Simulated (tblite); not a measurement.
**Run report: C6H12O2, saddle-point search**

C6H12O2, computed with GFN2-xTB saddle search (eigenvector following) and harmonic vibrations, gas phase (tblite 0.8.0).

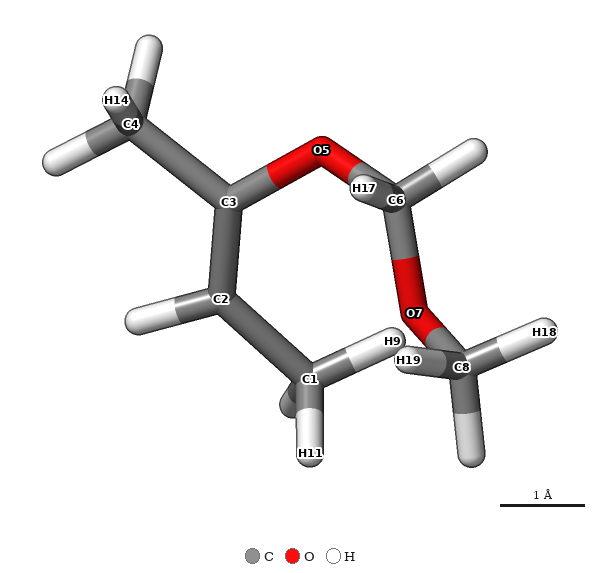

The input geometry (stick view, seen at a tilt; atoms are numbered from 1 in the order of the input).

The input:
```
{"job": {"xc": "GFN2-xTB", "basis": "xTB", "kind": "saddle"}, "charge": 0, "multiplicity": 1}
C     -1.624299    -0.698382     1.148687
C     -1.646226     0.068674    -0.132174
C     -0.777827     0.090940    -1.138239
C     -1.122947     0.735337    -2.456030
O      0.474648    -0.505263    -1.237395
C      1.486160    -0.384971    -0.294046
O      1.070261    -0.308097     1.034022
C      2.058231     0.190007     1.897519
H     -0.878576    -1.485310     1.125727
H     -2.606762    -1.145795     1.302376
H     -1.414610    -0.049876     1.998359
H     -2.562268     0.621305    -0.298188
H     -1.156538    -0.032703    -3.225870
H     -0.358616     1.456630    -2.740554
H     -2.086504     1.231503    -2.408468
H      2.133386    -1.267154    -0.455389
H      2.087337     0.523703    -0.529941
H      2.941985    -0.458324     1.912901
H      2.370972     1.201290     1.607585
H      1.612192     0.216486     2.889120
```

The first line tells a small driver script what to run in tblite; the rest is the geometry in Å.

Run on 1 CPU thread, shared host.

Run as:
```bash
OMP_NUM_THREADS=1 python <driver script> task.json out
```

Output:
```
step      E/eV     max force
  0    -736.17231   0.5865
  1    -736.20265   0.3772
  2    -736.20857   0.4464
  3    -736.20289   0.2842
  4    -736.19644   0.5625
  5    -736.20968   0.1691
  6    -736.21646   0.1442
  7    -736.22162   0.2403
  8    -736.22618   0.2312
  9    -736.23275   0.2611
 10    -736.24132   0.2713
 11    -736.25565   0.2191
 12    -736.26818   0.2342
 13    -736.28230   0.1085
 14    -736.28743   0.2767
 15    -736.28720   0.1369
 16    -736.29080   0.0684
 17    -736.29509   0.0841
 18    -736.29908   0.0880
 19    -736.30272   0.0704
 20    -736.30652   0.0793
 21    -736.30973   0.0562
 22    -736.31278   0.0383
 23    -736.31499   0.0391
 24    -736.31662   0.0447
 25    -736.31594   0.2446
 26    -736.31733   0.0089
 27    -736.31814   0.0110
 28    -736.31892   0.0127
 29    -736.31969   0.0153
 30    -736.32045   0.0327
 31    -736.32134   0.0088
 32    -736.32257   0.0220
 33    -736.32392   0.0242
 34    -736.32535   0.0245
 35    -736.32682   0.0148
 36    -736.32868   0.0482
 37    -736.32756   0.0066
 38    -736.32860   0.0162
 39    -736.32962   0.0099
 40    -736.33077   0.0645
 41    -736.33017   0.0058
 42    -736.33088   0.0094
 43    -736.33154   0.0094
 44    -736.33235   0.0163
 45    -736.33301   0.0110
 46    -736.33366   0.0323
 47    -736.33333   0.0054
 48    -736.33367   0.0130
 49    -736.33389   0.0075
 50    -736.33378   0.0807
 51    -736.33398   0.0046
 52    -736.33404   0.0037
lowest wavenumbers (cm-1): -148.4 33.0 81.7 127.7 136.7 150.1
```

Trajectory as extended XYZ (Å, eV, eV/Å), 12 frames, from step=0 to step=52:
```
20
Properties=species:S:1:pos:R:3:forces:R:3 step=0 energy=-736.17231
C    -1.6243   -0.6984    1.1487    0.0020  -0.0080   0.0150
C    -1.6462    0.0687   -0.1322   -0.0760  -0.1820  -0.0650
C    -0.7778    0.0909   -1.1382    0.1190   0.2700  -0.0180
C    -1.1229    0.7353   -2.4560    0.0640   0.1220   0.0470
O     0.4746   -0.5053   -1.2374   -0.2260  -0.5000   0.2070
C     1.4862   -0.3850   -0.2940    0.1030   0.2860  -0.1790
O     1.0703   -0.3081    1.0340   -0.0160   0.0130   0.0170
C     2.0582    0.1900    1.8975    0.0150  -0.0090   0.0050
H    -0.8786   -1.4853    1.1257    0.0120   0.0070   0.0070
H    -2.6068   -1.1458    1.3024    0.0010   0.0140   0.0070
H    -1.4146   -0.0499    1.9984    0.0010   0.0090  -0.0080
H    -2.5623    0.6213   -0.2982    0.0120  -0.0100  -0.0050
H    -1.1565   -0.0327   -3.2259    0.0180  -0.0130  -0.0120
H    -0.3586    1.4566   -2.7406    0.0050   0.0080  -0.0040
H    -2.0865    1.2315   -2.4085   -0.0050   0.0000  -0.0040
H     2.1334   -1.2672   -0.4554   -0.0040   0.0050   0.0100
H     2.0873    0.5237   -0.5299   -0.0080   0.0230   0.0030
H     2.9420   -0.4583    1.9129    0.0100  -0.0250  -0.0080
H     2.3710    1.2013    1.6076   -0.0140  -0.0050  -0.0100
H     1.6122    0.2165    2.8891   -0.0120  -0.0040  -0.0040
20
Properties=species:S:1:pos:R:3:forces:R:3 step=4 energy=-736.19644
C    -1.5936   -0.7742    1.1222   -0.0020  -0.0160  -0.0390
C    -1.6881   -0.0244   -0.1652    0.0140   0.0020  -0.0320
C    -0.7908    0.0930   -1.1398   -0.0600  -0.0050   0.0460
C    -1.1135    0.8098   -2.4248    0.0320  -0.0350   0.0500
O     0.4378   -0.5573   -1.2155   -0.0040  -0.1460   0.0170
C     1.4610   -0.3968   -0.2892   -0.0130   0.0160   0.1140
O     1.0079   -0.0010    0.9799    0.5230   0.0070  -0.2070
C     2.0587    0.2753    1.8765    0.1220   0.0150   0.0040
H    -0.8395   -1.5526    1.0755    0.0000  -0.0210  -0.0250
H    -2.5572   -1.2209    1.3573   -0.0450  -0.0280  -0.0180
H    -1.3291   -0.0946    1.9298   -0.0160   0.0020   0.0540
H    -2.6239    0.4974   -0.3140    0.0290   0.0430   0.0290
H    -1.0413    0.1061   -3.2505    0.0400  -0.0320  -0.0460
H    -0.4121    1.6179   -2.6147    0.0840   0.0330   0.0360
H    -2.1196    1.2129   -2.3954   -0.0230   0.0260   0.0100
H     1.9711   -1.3902   -0.2361   -0.0840   0.3040   0.0380
H     2.2077    0.3490   -0.6708   -0.2290  -0.1080   0.0900
H     2.7524   -0.5890    1.9738   -0.3130   0.3730  -0.0540
H     2.6409    1.1710    1.5632   -0.2460  -0.4150   0.1020
H     1.5714    0.4685    2.8377    0.1890  -0.0160  -0.1700
20
Properties=species:S:1:pos:R:3:forces:R:3 step=9 energy=-736.23275
C    -1.5676   -0.8350    1.1116   -0.0190  -0.0090   0.0010
C    -1.6716   -0.0283   -0.1406   -0.0220  -0.0040   0.0120
C    -0.7951    0.0797   -1.1326   -0.0120  -0.0100  -0.0040
C    -1.0913    0.8541   -2.3888    0.0420  -0.0220   0.0320
O     0.4134   -0.6035   -1.2288    0.0250  -0.0560   0.0470
C     1.4261   -0.4586   -0.2831    0.0130   0.0140   0.0550
O     0.9992    0.1689    0.8931    0.1610  -0.0760  -0.1910
C     2.0355    0.3642    1.8187    0.0740   0.0250   0.0660
H    -0.7831   -1.5821    1.0384   -0.0230   0.0030  -0.0090
H    -2.5183   -1.3333    1.3032    0.0170  -0.0010  -0.0150
H    -1.3497   -0.1854    1.9600   -0.0150  -0.0410  -0.0170
H    -2.5851    0.5421   -0.2390    0.0060   0.0080   0.0150
H    -0.8943    0.2201   -3.2507    0.0220  -0.0070  -0.0080
H    -0.4518    1.7317   -2.4667    0.0420   0.0030   0.0300
H    -2.1287    1.1692   -2.4088   -0.0190   0.0260   0.0060
H     1.8092   -1.4842   -0.0635   -0.0410   0.2190  -0.0090
H     2.2648    0.1242   -0.7407   -0.1720  -0.0630   0.0730
H     2.6223   -0.5574    1.9641   -0.1070   0.1480   0.0020
H     2.7139    1.1710    1.4954   -0.0820  -0.1510   0.0450
H     1.5524    0.6425    2.7587    0.1080  -0.0040  -0.1310
20
Properties=species:S:1:pos:R:3:forces:R:3 step=14 energy=-736.28743
C    -1.5670   -0.9809    1.0672   -0.0110   0.0080  -0.0010
C    -1.6850   -0.0841   -0.1213   -0.0230  -0.0040   0.0290
C    -0.8097    0.0491   -1.1094    0.0190  -0.0020  -0.0470
C    -1.0341    0.9308   -2.3058    0.0450  -0.0520   0.0630
O     0.3734   -0.6823   -1.2130   -0.0990   0.0580   0.0010
C     1.3777   -0.5040   -0.2650   -0.0310   0.0130   0.0230
O     1.0175    0.3662    0.7633   -0.0300   0.0290   0.0160
C     2.0262    0.5103    1.7278    0.1050   0.0210   0.1120
H    -0.7711   -1.7073    0.9329   -0.0070   0.0030  -0.0050
H    -2.5056   -1.5127    1.2227    0.0050   0.0050  -0.0040
H    -1.3589   -0.3942    1.9627   -0.0030  -0.0220  -0.0210
H    -2.5793    0.5222   -0.1617    0.0170  -0.0160   0.0090
H    -0.8627    0.3543   -3.2109    0.0180  -0.0360  -0.0470
H    -0.3312    1.7614   -2.3017    0.0420   0.0260   0.0230
H    -2.0444    1.3203   -2.3153   -0.0720   0.0370   0.0170
H     1.6368   -1.4967    0.1498    0.0480  -0.0950   0.0460
H     2.2718   -0.1144   -0.7886    0.1070   0.0390  -0.0650
H     2.3573   -0.4747    2.1062   -0.0740   0.2530  -0.0610
H     2.9010    1.0450    1.3135   -0.1940  -0.1450   0.1200
H     1.5873    1.0916    2.5465    0.1390  -0.1200  -0.2070
20
Properties=species:S:1:pos:R:3:forces:R:3 step=18 energy=-736.29908
C    -1.5535   -1.0073    1.0580    0.0010  -0.0030  -0.0030
C    -1.6809   -0.0987   -0.1201   -0.0010  -0.0030   0.0030
C    -0.8079    0.0475   -1.1088    0.0000  -0.0020  -0.0060
C    -1.0327    0.9397   -2.2950    0.0030  -0.0020   0.0120
O     0.3790   -0.6743   -1.2211    0.0000   0.0090   0.0150
C     1.3816   -0.4986   -0.2683   -0.0050  -0.0020   0.0000
O     1.0225    0.4046    0.7321    0.0210  -0.0130  -0.0110
C     2.0062    0.5298    1.7248    0.0240   0.0090   0.0320
H    -0.7786   -1.7508    0.8957   -0.0020  -0.0020  -0.0030
H    -2.4994   -1.5178    1.2348   -0.0020  -0.0060  -0.0020
H    -1.3069   -0.4342    1.9518   -0.0010  -0.0080  -0.0020
H    -2.5772    0.5041   -0.1507    0.0030  -0.0040   0.0030
H    -0.9329    0.3546   -3.2076    0.0050   0.0030  -0.0040
H    -0.2795    1.7262   -2.3192    0.0040   0.0030   0.0080
H    -2.0196    1.3898   -2.2617    0.0010   0.0030   0.0070
H     1.6242   -1.4875    0.1761   -0.0060   0.0150  -0.0010
H     2.2898   -0.1370   -0.7976   -0.0090  -0.0110   0.0060
H     2.2629   -0.4491    2.1556   -0.0280   0.0810  -0.0200
H     2.9209    0.9886    1.3232   -0.0500  -0.0390   0.0300
H     1.5821    1.1704    2.4978    0.0420  -0.0280  -0.0620
20
Properties=species:S:1:pos:R:3:forces:R:3 step=23 energy=-736.31499
C    -1.6393   -1.1327    1.0198   -0.0050   0.0080  -0.0060
C    -1.7253   -0.1506   -0.1020    0.0070  -0.0040  -0.0020
C    -0.8219    0.0052   -1.0609   -0.0060   0.0060  -0.0060
C    -0.9390    0.9923   -2.1846    0.0110  -0.0040   0.0130
O     0.3173   -0.7984   -1.1520   -0.0040   0.0110   0.0070
C     1.3608   -0.5433   -0.2619    0.0070   0.0050   0.0140
O     1.0425    0.4727    0.6410    0.0210  -0.0060   0.0020
C     2.0313    0.6635    1.6186   -0.0010  -0.0020   0.0000
H    -0.8897   -1.8906    0.8100    0.0000   0.0000  -0.0020
H    -2.6022   -1.6193    1.1688    0.0020   0.0030  -0.0020
H    -1.3718   -0.6217    1.9454   -0.0040  -0.0050  -0.0060
H    -2.5947    0.4904   -0.1089    0.0010  -0.0030   0.0010
H    -0.8289    0.4746   -3.1364    0.0030   0.0050   0.0090
H    -0.1418    1.7323   -2.1109   -0.0140  -0.0160   0.0020
H    -1.8990    1.4984   -2.1571    0.0070  -0.0030   0.0040
H     1.5967   -1.4818    0.2825   -0.0020   0.0150  -0.0050
H     2.2593   -0.2603   -0.8521   -0.0100  -0.0050   0.0100
H     2.1850   -0.2493    2.2093    0.0020   0.0300  -0.0160
H     2.9877    0.9562    1.1658   -0.0210  -0.0100   0.0130
H     1.6732    1.4626    2.2654    0.0070  -0.0240  -0.0300
20
Properties=species:S:1:pos:R:3:forces:R:3 step=28 energy=-736.31892
C    -1.7176   -1.2049    0.9912   -0.0040   0.0020   0.0000
C    -1.7607   -0.1834   -0.0969    0.0020  -0.0010   0.0000
C    -0.8285   -0.0146   -1.0250   -0.0020   0.0010  -0.0010
C    -0.8845    1.0194   -2.1092    0.0040  -0.0020   0.0040
O     0.2907   -0.8485   -1.1048    0.0010   0.0060   0.0060
C     1.3522   -0.5686   -0.2437    0.0010   0.0010   0.0020
O     1.0684    0.5111    0.5944    0.0040  -0.0040  -0.0040
C     2.0756    0.7455    1.5425    0.0020   0.0010   0.0010
H    -0.9634   -1.9577    0.7788   -0.0020   0.0000   0.0000
H    -2.6865   -1.6919    1.0916    0.0040   0.0020  -0.0020
H    -1.4797   -0.7278    1.9428   -0.0030  -0.0040  -0.0060
H    -2.6188    0.4724   -0.1040    0.0000  -0.0010   0.0000
H    -0.7583    0.5394   -3.0785    0.0010   0.0020   0.0040
H    -0.0711    1.7327   -1.9786   -0.0040  -0.0050   0.0010
H    -1.8308    1.5505   -2.0886    0.0020   0.0000   0.0020
H     1.5675   -1.4756    0.3592   -0.0010   0.0060  -0.0020
H     2.2517   -0.3495   -0.8578   -0.0050  -0.0030   0.0040
H     2.2184   -0.1269    2.1926    0.0010   0.0090  -0.0060
H     3.0309    0.9837    1.0579   -0.0060  -0.0020   0.0040
H     1.7443    1.5948    2.1361    0.0040  -0.0080  -0.0090
20
Properties=species:S:1:pos:R:3:forces:R:3 step=33 energy=-736.32392
C    -1.8295   -1.2947    0.9522   -0.0060   0.0030   0.0030
C    -1.8100   -0.2262   -0.0907    0.0060  -0.0020  -0.0020
C    -0.8364   -0.0367   -0.9711   -0.0070   0.0010   0.0030
C    -0.8205    1.0494   -2.0044    0.0040  -0.0030   0.0060
O     0.2617   -0.9005   -1.0367    0.0010   0.0060   0.0060
C     1.3501   -0.5900   -0.2210    0.0060   0.0070   0.0090
O     1.1225    0.5726    0.5193    0.0090  -0.0190  -0.0120
C     2.1463    0.8451    1.4391    0.0020   0.0000   0.0010
H    -1.0457   -2.0235    0.7651   -0.0040   0.0000   0.0020
H    -2.7933   -1.8027    0.9569    0.0130   0.0060  -0.0030
H    -1.6764   -0.8562    1.9395   -0.0060  -0.0080  -0.0150
H    -2.6577    0.4430   -0.1065    0.0000  -0.0010   0.0000
H    -0.6700    0.6136   -2.9911    0.0010   0.0020   0.0060
H     0.0066    1.7306   -1.8059   -0.0060  -0.0060   0.0010
H    -1.7518    1.6068   -1.9931    0.0020   0.0000   0.0020
H     1.5380   -1.4458    0.4617   -0.0010   0.0160  -0.0070
H     2.2466   -0.4668   -0.8651   -0.0120  -0.0030   0.0130
H     2.2609    0.0242    2.1582    0.0010   0.0110  -0.0070
H     3.1056    1.0050    0.9309   -0.0060  -0.0020   0.0050
H     1.8530    1.7527    1.9626    0.0040  -0.0100  -0.0110
20
Properties=species:S:1:pos:R:3:forces:R:3 step=37 energy=-736.32756
C    -1.8977   -1.3431    0.9274    0.0000   0.0010  -0.0030
C    -1.8410   -0.2500   -0.0879    0.0010   0.0000  -0.0020
C    -0.8415   -0.0474   -0.9356   -0.0010   0.0000   0.0010
C    -0.7885    1.0630   -1.9410    0.0010   0.0000   0.0020
O     0.2461   -0.9248   -0.9894   -0.0010   0.0000   0.0020
C     1.3536   -0.5947   -0.2079    0.0000   0.0000   0.0010
O     1.1618    0.6092    0.4732    0.0020   0.0020   0.0000
C     2.1932    0.8964    1.3797    0.0000  -0.0010  -0.0030
H    -1.0894   -2.0515    0.7692    0.0010  -0.0020  -0.0010
H    -2.8485   -1.8702    0.8642   -0.0050  -0.0030  -0.0030
H    -1.8123   -0.9257    1.9311   -0.0030   0.0000   0.0040
H    -2.6850    0.4236   -0.1137   -0.0010  -0.0010   0.0000
H    -0.6222    0.6492   -2.9346    0.0010   0.0010   0.0020
H     0.0420    1.7280   -1.7077    0.0000  -0.0010   0.0020
H    -1.7130    1.6317   -1.9361    0.0010   0.0000   0.0010
H     1.5332   -1.4161    0.5174    0.0000   0.0010   0.0010
H     2.2420   -0.5264   -0.8697    0.0000  -0.0020   0.0000
H     2.2840    0.1092    2.1382    0.0010   0.0010   0.0000
H     3.1565    1.0031    0.8658    0.0020   0.0000  -0.0030
H     1.9266    1.8363    1.8573    0.0010   0.0050  -0.0020
20
Properties=species:S:1:pos:R:3:forces:R:3 step=42 energy=-736.33088
C    -1.9653   -1.3886    0.9000   -0.0040  -0.0010   0.0020
C    -1.8724   -0.2723   -0.0870    0.0010  -0.0010  -0.0010
C    -0.8468   -0.0554   -0.8996   -0.0030  -0.0010   0.0020
C    -0.7617    1.0754   -1.8799    0.0010   0.0000   0.0020
O     0.2327   -0.9428   -0.9399    0.0000   0.0020   0.0030
C     1.3565   -0.5981   -0.1888    0.0010   0.0020   0.0020
O     1.1994    0.6404    0.4376    0.0020  -0.0030  -0.0020
C     2.2454    0.9440    1.3219    0.0020   0.0010  -0.0010
H    -1.1326   -2.0754    0.7760   -0.0040   0.0010   0.0010
H    -2.8982   -1.9354    0.7666    0.0060   0.0030  -0.0010
H    -1.9525   -0.9924    1.9162   -0.0030  -0.0040  -0.0080
H    -2.7144    0.4033   -0.1256    0.0000   0.0000   0.0000
H    -0.5757    0.6807   -2.8779    0.0010   0.0010   0.0020
H     0.0673    1.7296   -1.6137   -0.0010  -0.0010   0.0020
H    -1.6825    1.6501   -1.8846    0.0010   0.0000   0.0010
H     1.5279   -1.3875    0.5735    0.0000   0.0030  -0.0010
H     2.2372   -0.5811   -0.8637   -0.0030  -0.0010   0.0030
H     2.3225    0.1919    2.1167    0.0010   0.0040  -0.0030
H     3.2066    1.0013    0.7962   -0.0020   0.0000   0.0000
H     2.0067    1.9124    1.7559    0.0020  -0.0020  -0.0040
20
Properties=species:S:1:pos:R:3:forces:R:3 step=47 energy=-736.33333
C    -2.0371   -1.4346    0.8664    0.0010   0.0010  -0.0020
C    -1.9074   -0.2957   -0.0902   -0.0010   0.0000   0.0000
C    -0.8535   -0.0615   -0.8609    0.0010   0.0000   0.0000
C    -0.7394    1.0878   -1.8169    0.0000   0.0000   0.0010
O     0.2208   -0.9545   -0.8835    0.0000  -0.0010   0.0000
C     1.3578   -0.5999   -0.1577   -0.0010  -0.0010   0.0000
O     1.2364    0.6679    0.4154    0.0000   0.0010   0.0000
C     2.3084    0.9909    1.2606    0.0010   0.0010   0.0000
H    -1.1822   -2.0995    0.7831    0.0020  -0.0010  -0.0010
H    -2.9453   -1.9996    0.6602   -0.0040  -0.0030  -0.0020
H    -2.1015   -1.0608    1.8885   -0.0020   0.0010   0.0040
H    -2.7490    0.3792   -0.1466    0.0000   0.0000   0.0000
H    -0.5259    0.7108   -2.8163    0.0010   0.0000   0.0000
H     0.0811    1.7372   -1.5163    0.0000   0.0000   0.0010
H    -1.6604    1.6619   -1.8370    0.0000   0.0000   0.0000
H     1.5186   -1.3579    0.6383    0.0000   0.0000   0.0010
H     2.2319   -0.6338   -0.8400    0.0010  -0.0010  -0.0010
H     2.3892    0.2758    2.0884    0.0010   0.0000   0.0000
H     3.2579    1.0029    0.7113    0.0010   0.0000  -0.0020
H     2.0994    1.9834    1.6531    0.0010   0.0020   0.0000
20
Properties=species:S:1:pos:R:3:forces:R:3 step=52 energy=-736.33404
C    -2.0923   -1.4685    0.8383   -0.0010   0.0010   0.0010
C    -1.9354   -0.3134   -0.0945    0.0020   0.0000  -0.0010
C    -0.8596   -0.0649   -0.8302   -0.0030  -0.0010   0.0020
C    -0.7254    1.0972   -1.7684    0.0000   0.0000   0.0000
O     0.2120   -0.9604   -0.8369    0.0000   0.0010   0.0010
C     1.3576   -0.6002   -0.1281    0.0010   0.0010   0.0010
O     1.2641    0.6872    0.4056    0.0020  -0.0010   0.0010
C     2.3614    1.0245    1.2121    0.0000  -0.0010  -0.0010
H    -1.2208   -2.1152    0.7912   -0.0010   0.0000   0.0000
H    -2.9763   -2.0486    0.5748    0.0030   0.0010   0.0000
H    -2.2202   -1.1121    1.8608    0.0000  -0.0010  -0.0030
H    -2.7774    0.3595   -0.1669    0.0010   0.0000   0.0000
H    -0.4815    0.7334   -2.7658    0.0000   0.0010   0.0020
H     0.0811    1.7494   -1.4378   -0.0020  -0.0010  -0.0010
H    -1.6502    1.6643   -1.8079    0.0010   0.0000   0.0000
H     1.5096   -1.3348    0.6916    0.0000   0.0010  -0.0010
H     2.2269   -0.6721   -0.8136   -0.0010   0.0000   0.0010
H     2.4542    0.3375    2.0622    0.0000   0.0010  -0.0020
H     3.2965    1.0041    0.6387   -0.0020   0.0000   0.0020
H     2.1757    2.0329    1.5748    0.0000  -0.0020  -0.0010
```

Summary:

| quantity | value |
| --- | --- |
| outcome | converged |
| total energy | −736.3340 eV |
| point group | C1 |
| wall time | 30 s |
| peak memory | 0.2 GiB |

Hardware used: one thread of Intel Xeon at 2.5 GHz. The machine was shared with other jobs.
